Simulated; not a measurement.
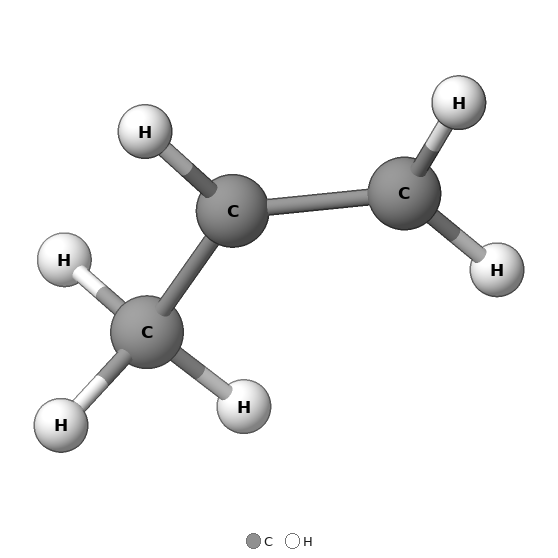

Computed geometry: PBE0-D4/def2-TZVP optimisation. Method: RKS PBE0-D4/def2-TZVP.

What does the calculation give?

The species is C3H6.
- dipole moment: 0.42 D
- harmonic zero-point energy: 209.3 kJ/mol
- dispersion correction: −9.1 kJ/mol

The PBE0-D4/def2-TZVP vibrational analysis behind this (9 atoms in its input) took 28 s on 4 threads of Arm Neoverse V2. The host was shared, so the time is rough. The program was a development build.
